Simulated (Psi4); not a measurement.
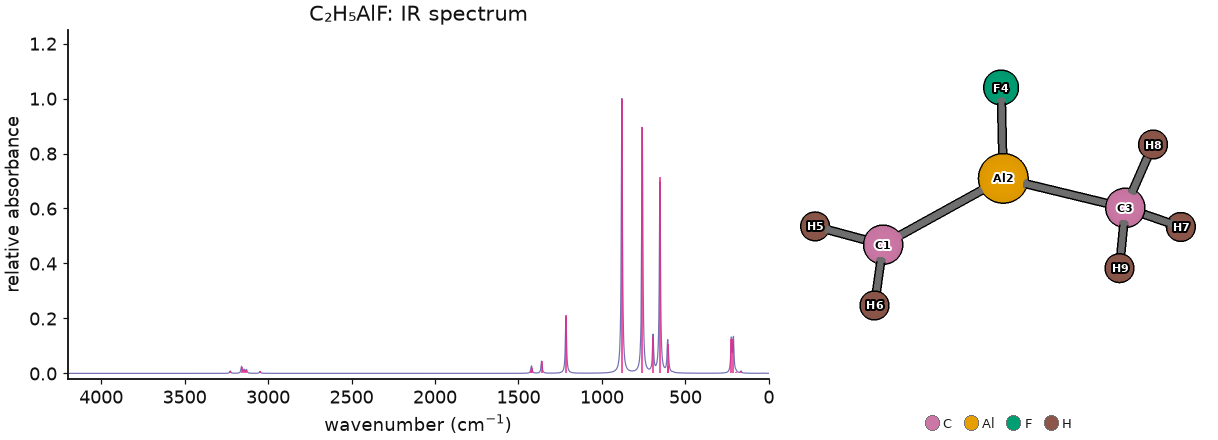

Infrared spectrum of C₂H₅AlF, SMILES [CH2][Al]([CH3])[F], doublet. Unscaled harmonic wavenumbers and double-harmonic intensities, PBE0/def2-SVP (dispersion D4) with Psi4, at a geometry relaxed at this level, isolated molecule. Lorentzian lines of 8 cm⁻¹ full width. Close modes add up in the curve.

Q: Which lines are the most intense?

A: 880.5 cm⁻¹ (162.1 km/mol), 758.1 cm⁻¹ (145.2 km/mol) and 652.6 cm⁻¹ (115.7 km/mol).

Q: Which is the highest mode?

A: 3226.4 cm⁻¹ (1.4 km/mol), a very weak line.

Q: List the modes.

A:
```tsv
cm⁻¹	km/mol
37.4	0.2
166.5	1.2
196.2	0.8
212.3	20.1
224.7	20.4
574.9	0.3
601.4	4.4
606.4	17.6
652.6	115.7
693.6	21.5
758.1	145.2
880.5	162.1
1215.5	34.6
1361.3	7.3
1421.1	2.9
1423.3	2.0
3047.7	1.2
3129.5	2.2
3143.4	2.1
3159.1	4.0
3226.4	1.4
```

Note: double-zeta basis.

Run time: the Psi4 run behind this (9 atoms in its input) took 5.8 min (wall time) on one thread of Intel Xeon 6975P-C (Granite Rapids). Launch command: `psi4 -i job.dat -o job.out -n 1`. The host was shared with other jobs, which can slow a run.
